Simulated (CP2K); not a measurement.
**CH3Al (SMILES C[Al]): PBE0/TZV2P-MOLOPT-PBE0-GTH (core potential)**

What is the vertical singlet–triplet gap of CH3Al at PBE0/TZV2P-MOLOPT-PBE0-GTH (core potential)? 

The calculation is run with CP2K 2026.2.

1 further run of the same task is left out (set aside as unsound or not needed).

## 1. The molecule

CH3Al: 5 atoms, total charge 0, spin state singlet. SMILES: `C[Al]`. The shape is that of a PBE0-D4/def2-TZVP optimisation.

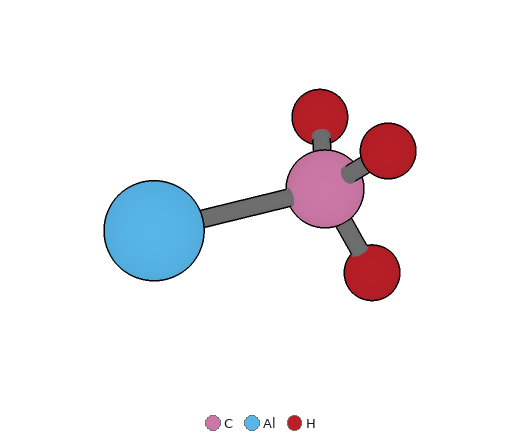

The structure, seen from a chosen angle (carbon pink, aluminium blue, hydrogen red).

## 2. The energy at PBE0/TZV2P-MOLOPT-PBE0-GTH (core potential)

The input, qs.inp:

```
&GLOBAL
    PROJECT qs
    RUN_TYPE ENERGY
    PRINT_LEVEL MEDIUM
&END GLOBAL

&FORCE_EVAL
    METHOD QUICKSTEP
    &DFT
        BASIS_SET_FILE_NAME BASIS_MOLOPT_UZH
        BASIS_SET_FILE_NAME BASIS_ADMM_UZH
        POTENTIAL_FILE_NAME POTENTIAL_UZH
        &QS
            METHOD GPW
            EPS_DEFAULT 1.0E-10
        &END QS
        ! real-space grids
        &MGRID
            CUTOFF 400
            REL_CUTOFF 50
            NGRIDS 4
        &END MGRID
        ! no periodic images
        &POISSON
            PERIODIC NONE
            POISSON_SOLVER MULTIPOLE
        &END POISSON
        ! SCF settings
        &SCF
            SCF_GUESS ATOMIC
            EPS_SCF 1.0E-06
            MAX_SCF 100
            ADDED_MOS 5
            &DIAGONALIZATION
                ALGORITHM STANDARD
            &END DIAGONALIZATION
            &MIXING
                METHOD DIRECT_P_MIXING
                ALPHA 0.4
            &END MIXING
        &END SCF
        &XC
            &XC_FUNCTIONAL
                &PBE
                    SCALE_X 0.75
                    SCALE_C 1.0
                &END PBE
            &END XC_FUNCTIONAL
            ! exact exchange
            &HF
                FRACTION 0.25
                &SCREENING
                    EPS_SCHWARZ 1.0E-09
                &END SCREENING
                &MEMORY
                    MAX_MEMORY 1050
                &END MEMORY
            &END HF
        &END XC
        &AUXILIARY_DENSITY_MATRIX_METHOD
            ADMM_TYPE ADMMS
            EXCH_CORRECTION_FUNC PBEX
        &END AUXILIARY_DENSITY_MATRIX_METHOD
        &PRINT
            &MOMENTS
                PERIODIC F
                REFERENCE COM
                MAX_MOMENT 1
            &END MOMENTS
            &MO ON
                ENERGIES T
                OCCUPATION_NUMBERS T
                NDIGITS 6
                &EACH
                    QS_SCF 0
                &END EACH
                ADD_LAST NUMERIC
            &END MO
            &HIRSHFELD OFF
            &END HIRSHFELD
        &END PRINT
    &END DFT
    ! structure
    &SUBSYS
        &CELL
            ABC 9.6 8.8 8.8
            PERIODIC NONE
        &END CELL
        &COORD
            UNIT bohr
            C     -0.2479699    -0.1086781     0.1020452
            Al     2.9719534     1.3024748    -1.2230874
            H     -0.4360354    -2.1305906    -0.3245983
            H     -0.3875828     0.0942784     2.1623569
            H     -1.9003653     0.8425155    -0.7167164
        &END COORD
        &TOPOLOGY
            &CENTER_COORDINATES
            &END CENTER_COORDINATES
        &END TOPOLOGY
        &KIND C
            BASIS_SET ORB TZV2P-MOLOPT-PBE0-GTH-q4
            BASIS_SET AUX_FIT admm-tzp-q4
            POTENTIAL GTH-PBE0-q4
        &END KIND
        &KIND Al
            BASIS_SET ORB TZV2P-MOLOPT-PBE0-GTH-q3
            BASIS_SET AUX_FIT admm-tzp-q3
            POTENTIAL GTH-PBE0-q3
        &END KIND
        &KIND H
            BASIS_SET ORB TZV2P-MOLOPT-PBE0-GTH-q1
            BASIS_SET AUX_FIT admm-tzp-q1
            POTENTIAL GTH-PBE0-q1
        &END KIND
    &END SUBSYS
&END FORCE_EVAL
```

Command:

```console
$ OMP_NUM_THREADS=1 cp2k.psmp -i qs.inp -o qs.out
```

Output, cut to the lines that bear on the results:

```text
CP2K| version string:                                       CP2K version 2026.2
[...]
 GLOBAL| Method name                                                        CP2K
[...]
 GLOBAL| Run type                                                         ENERGY
[...]
 DFT| Spin restricted Kohn-Sham (RKS) calculation                            RKS
 DFT| Multiplicity                                                             1
[...]
 DFT| Charge                                                                   0
[...]
 FUNCTIONAL| PBE:
 QS| Method:                                                                 GPW
[...]
 QS| Density cutoff [a.u.]:                                                200.0
[...]
 QS| Relative density cutoff [a.u.]:                                        25.0
[...]
                             - Atoms:                                          5
[...]
                             - Spherical basis functions:                    100
[...]
 Number of electrons:                                                         10
[...]
     1 P_Mix/Diag. 0.40E+00    2.3     1.56895260        -8.5186227680 -8.52E+00
[...]
    14 DIIS/Diag.  0.11E-05    1.7     0.00000088        -9.4709885860 -2.44E-11
  *** SCF run converged in    14 steps ***
[...]
  Overlap energy of the core charge distribution:               0.00000085535440
  Self energy of the core charge distribution:                -22.99141903338989
  Core Hamiltonian energy:                                      6.71780342095507
  Hartree energy:                                              10.30763007943889
  Exchange-correlation energy:                                 -2.70251197153613
  Hartree-Fock Exchange energy:                                -0.80249193684769
  Total energy:                                                -9.47098858602535
[...]
                     Mulliken Population Analysis
 #  Atom  Element  Kind  Atomic population                           Net charge
       1     C        1          4.407613                             -0.407613
       2     Al       2          2.773827                              0.226173
       3     H        3          0.940040                              0.059960
       4     H        3          0.940072                              0.059928
       5     H        3          0.938448                              0.061552
 # Total charge                             10.000000                  0.000000
[...]
  Dipole moment [Debye]
    X= -0.6378152E+00 Y= -0.2943747E+00 Z=  0.2772474E+00  Total=      0.7552025
 ENERGY| Total FORCE_EVAL ( QS ) energy [hartree]             -9.470988586025349
[...]
```

Wall time 26 s (1 thread of Arm Neoverse V1, shared host); peak memory 0.72 GiB.

## 3. The triplet

The input, run.inp:

```
&GLOBAL
   PROJECT run
   RUN_TYPE ENERGY
   PRINT_LEVEL MEDIUM
&END

&FORCE_EVAL
   METHOD Quickstep
   &DFT
      BASIS_SET_FILE_NAME BASIS_MOLOPT_UZH
      BASIS_SET_FILE_NAME BASIS_ADMM_UZH
      POTENTIAL_FILE_NAME POTENTIAL_UZH
      MULTIPLICITY 3
      UKS T
      &QS
         METHOD GPW
         EPS_DEFAULT 1.0E-10
      &END
      ! plane-wave cutoff in Ry
      &MGRID
         CUTOFF 400
         REL_CUTOFF 50
         NGRIDS 4
      &END
      &POISSON
         PERIODIC NONE
         POISSON_SOLVER MULTIPOLE
      &END
      &SCF
         SCF_GUESS ATOMIC
         EPS_SCF 1.0E-06
         MAX_SCF 60
         ADDED_MOS 3
         &DIAGONALIZATION
            ALGORITHM STANDARD
         &END
         &MIXING
            METHOD DIRECT_P_MIXING
            ALPHA 0.4
         &END
      &END
      &XC
         &XC_FUNCTIONAL
            &PBE
               SCALE_X 0.75
               SCALE_C 1.0
            &END
         &END
         ! exact exchange
         &HF
            FRACTION 0.25
            &SCREENING
               EPS_SCHWARZ 1.0E-09
            &END
            &MEMORY
               MAX_MEMORY 1050
            &END
         &END
      &END
      &AUXILIARY_DENSITY_MATRIX_METHOD
         ADMM_TYPE ADMMS
         EXCH_CORRECTION_FUNC PBEX
      &END
      ! extra output
      &PRINT
         &MOMENTS
            PERIODIC F
            REFERENCE COM
            MAX_MOMENT 1
         &END
         &MO ON
            ENERGIES T
            OCCUPATION_NUMBERS T
            NDIGITS 6
            &EACH
               QS_SCF 0
            &END
            ADD_LAST NUMERIC
         &END
         &HIRSHFELD OFF
         &END
      &END
   &END
   &SUBSYS
      &CELL
         ABC 9.6 8.8 8.8
         PERIODIC NONE
      &END
      &COORD
         UNIT bohr
         C     -0.2479699    -0.1086781     0.1020452
         Al     2.9719534     1.3024748    -1.2230874
         H     -0.4360354    -2.1305906    -0.3245983
         H     -0.3875828     0.0942784     2.1623569
         H     -1.9003653     0.8425155    -0.7167164
      &END
      &TOPOLOGY
         &CENTER_COORDINATES
         &END
      &END
      &KIND C
         BASIS_SET ORB TZV2P-MOLOPT-PBE0-GTH-q4
         BASIS_SET AUX_FIT admm-tzp-q4
         POTENTIAL GTH-PBE0-q4
      &END
      &KIND Al
         BASIS_SET ORB TZV2P-MOLOPT-PBE0-GTH-q3
         BASIS_SET AUX_FIT admm-tzp-q3
         POTENTIAL GTH-PBE0-q3
      &END
      &KIND H
         BASIS_SET ORB TZV2P-MOLOPT-PBE0-GTH-q1
         BASIS_SET AUX_FIT admm-tzp-q1
         POTENTIAL GTH-PBE0-q1
      &END
   &END
&END
```

Command:

```console
$ OMP_NUM_THREADS=1 cp2k.psmp run.inp > run.out
```

Output, cut to the lines that bear on the results:

```text
CP2K| version string:                                       CP2K version 2026.2
[...]
 GLOBAL| Method name                                                        CP2K
[...]
 GLOBAL| Run type                                                         ENERGY
[...]
 DFT| Spin unrestricted (spin-polarized) Kohn-Sham calculation               UKS
 DFT| Multiplicity                                                             3
[...]
 DFT| Charge                                                                   0
[...]
 FUNCTIONAL| PBE:
 QS| Method:                                                                 GPW
[...]
 QS| Density cutoff [a.u.]:                                                200.0
[...]
 QS| Relative density cutoff [a.u.]:                                        25.0
[...]
                             - Atoms:                                          5
[...]
                             - Spherical basis functions:                    100
[...]
 Number of electrons:                                                          6
[...]
     1 P_Mix/Diag. 0.40E+00    5.0     0.83815719        -8.6530754992 -8.65E+00
[...]
    42 DIIS/Diag.  0.52E-07    4.4     0.00000006        -9.4046234028  1.09E-12
  *** SCF run converged in    42 steps ***
[...]
  Overlap energy of the core charge distribution:               0.00000085535440
  Self energy of the core charge distribution:                -22.99141903338989
  Core Hamiltonian energy:                                      6.71961812511018
  Hartree energy:                                              10.37322886055535
  Exchange-correlation energy:                                 -2.69849012668437
  Hartree-Fock Exchange energy:                                -0.80756208370201
  Total energy:                                                -9.40462340275634
[...]
  Ideal and single determinant S**2 :                    2.000000       2.004140
[...]
  Dipole moment [Debye]
    X= -0.5311108E+00 Y= -0.2928793E+00 Z=  0.2657082E+00  Total=      0.6621615
 ENERGY| Total FORCE_EVAL ( QS ) energy [hartree]             -9.404623402756338
[...]
```

It took 3.1 min on 1 thread of Arm Neoverse V1, shared host; peak memory 0.95 GiB.

## 4. Results

Level: PBE0/TZV2P-MOLOPT-PBE0-GTH (core potential).

| quantity | value |
| --- | --- |
| singlet: total energy | -9.47099 Eh |
| singlet: dipole moment | 0.76 D |
| singlet: HOMO energy | -5.51 eV |
| singlet: LUMO energy | -1.26 eV |
| singlet: HOMO–LUMO gap | 4.24 eV |
| triplet: total energy | -9.40462 Eh |
| triplet: dipole moment | 0.66 D |
| triplet: HOMO energy (highest over α and β) | -3.73 eV |
| triplet: LUMO energy (lowest over α and β) | -2.92 eV |
| triplet: ⟨S²⟩ | 2.004 |
| vertical energy of the triplet above the singlet | 1.806 eV |

At this shape the triplet lies 1.81 eV (174 kJ/mol) above the singlet.
